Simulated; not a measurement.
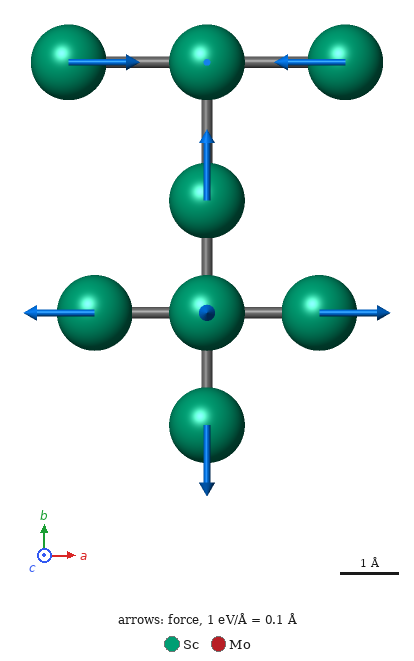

Starting geometry of solid Sc3Mo (a generated structure, set up in Fm-3m) (coarse preliminary run) with the computed forces as blue arrows. A ball-and-stick model of the atoms within 4.2 Å of the atom that moves most (axes of the conventional cell (4 times the calculation's cell)), seen along the c axis. Lengths and directions refer to the drawn axes.

The calculation used DFT PBE, scalar-relativistic, plane waves, PAW.

Input file:
```yaml
crystal:
  lattice:
    - [0.0, 4.38110095, 4.38110095]
    - [4.38110095, 0.0, 4.38110095]
    - [4.38110095, 4.38110095, 0.0]
  atoms:
    - { symbol: Sc, position: [0.72400001, 0.27599999, 0.27599999] }
    - { symbol: Sc, position: [0.27599999, 0.72400001, 0.27599999] }
    - { symbol: Sc, position: [0.27599999, 0.72400001, 0.72400001] }
    - { symbol: Sc, position: [0.72400001, 0.27599999, 0.72400001] }
    - { symbol: Sc, position: [0.27599999, 0.27599999, 0.72400001] }
    - { symbol: Sc, position: [0.72400001, 0.72400001, 0.27599999] }
    - { symbol: Mo, position: [0.0, 0.0, 0.0] }
    - { symbol: Mo, position: [0.5, 0.5, 0.5] }
basis:
  ecutwfc: 420
kpoints:
  mp_grid: { grid: [4, 4, 4] }
hamiltonian:
  xc: pbe
scf:
  occupations: { method: gaussian, width: 0.1 }
  lower_state_search: "off"
output:
  forces: true
  stress: true
  eigenvalues: true
relax:
  adjacent_minimum: "off"
  f_tol: 0.04
  max_steps: 70
  cell: { stress_tol: 0.4 }
```

Launched with:
```bash
dft run input.yaml --threads 1 --pin off --max-ram 2560MiB --backend cpu --events-out ev --progress --plain --runs-dir out
```

Q: Is this structure relaxed? If not, where do the atoms go?

A: It isn't relaxed: the largest force vector, on Sc atoms, is 12.50 eV/Å. The atoms end up moving mostly along the starting forces (cosine between the two patterns 1.00). After 5 accepted moves (7 points after the start) the energy has fallen by 2162 meV per atom. Largest force component: 13 eV/Å at the start, 0.0016 eV/Å at the end. The pressure goes from 55.22 to 0.11 GPa. The SCF was repeated twice at an unchanged geometry on a basis and grid sized afresh for the cell, which shifted the energy by 15.4 meV per atom at most. The largest moves relative to the cell, 0.27 Å, are those of Sc1, Sc2, Sc3, Sc4, Sc5 and Sc6. Sc4 goes along +b. Mo stays in place. The drawn cell changes as follows: a = b = c 8.762 → 10.220 Å (+16.6 %); the volume changes by +58.7 %. Some distances before and after: Sc1–Sc2 2.776 → 3.613 Å, Sc1–Mo8 1.963 → 2.555 Å, Sc1–Mo7 2.418 → 2.555 Å. The space group (tolerance 0.01 Å) goes from Fm-3m (No. 225) to Pm-3m (No. 221).

The PBE cell relaxation behind this (8 atoms in its input) took 64 s of wall time on one thread of Arm Neoverse V1, with a peak memory of 0.56 GiB. The host was shared with other jobs. The program was a development build.
